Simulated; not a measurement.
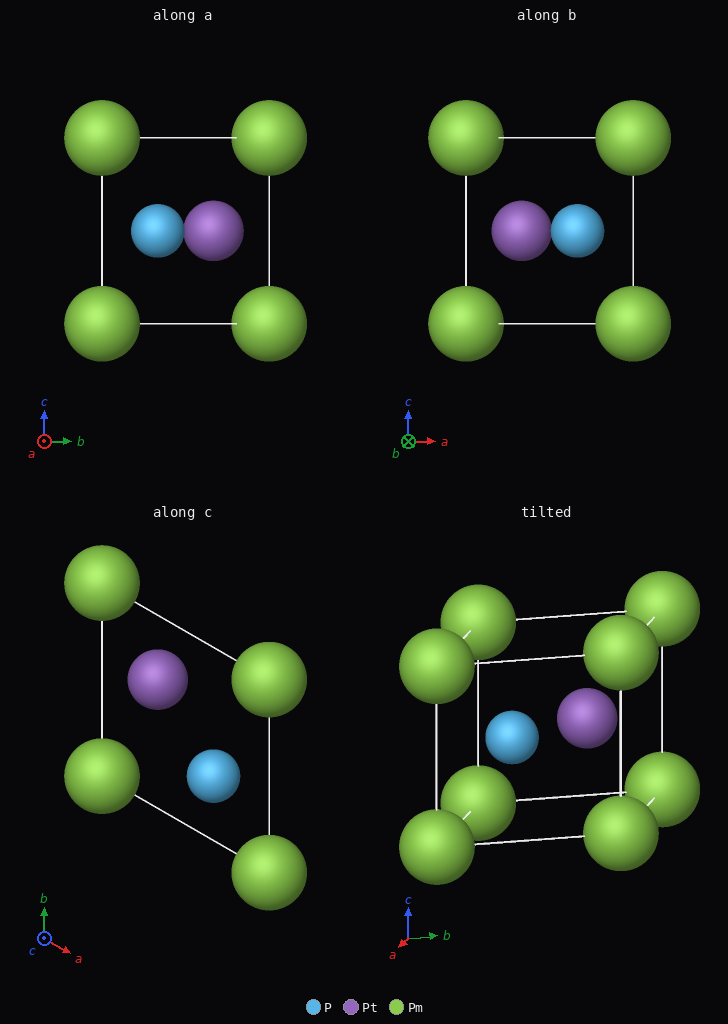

Spheres-only drawing of the structure, looking along the a axis, along the b axis, along the c axis and slightly off an axis. The edges of the conventional unit cell are marked.

Lattice parameters: a = 4.1073 Å, b = 4.1073 Å, c = 3.9533 Å, α = 90.000°, β = 90.000°, γ = 120.000°.

Q: From the views, write a CIF with its space group and independent sites.

A:
```cif
data_structure
_symmetry_space_group_name_H-M 'P -6 m 2'
_symmetry_Int_Tables_number 187
_cell_length_a 4.1073
_cell_length_b 4.1073
_cell_length_c 3.9533
_cell_angle_alpha 90.000
_cell_angle_beta 90.000
_cell_angle_gamma 120.000
_cell_volume 57.76
loop_
_atom_site_label
_atom_site_type_symbol
_atom_site_symmetry_multiplicity
_atom_site_Wyckoff_symbol
_atom_site_fract_x
_atom_site_fract_y
_atom_site_fract_z
_atom_site_occupancy
P1 P 1 f 0.6667 0.3333 0.5000 1
Pt1 Pt 1 d 0.3333 0.6667 0.5000 1
Pm1 Pm 1 a 0.0000 0.0000 0.0000 1
```

Its origin is a structure type filled with these elements by a generator (whether the compound takes this form wasn't checked). It was relaxed at fixed volume with DFT PBEsol, scalar-relativistic, plane waves, PAW.

Timing: the PBEsol fixed-volume relaxation behind this (3 atoms in its input) took 70 s on 4 threads (processor not recorded). Command: `dft run input.yaml --threads 4 --pin off --max-ram 4096MiB --backend cpu --events-out ev --progress --plain --runs-dir out`. The program was a development build.
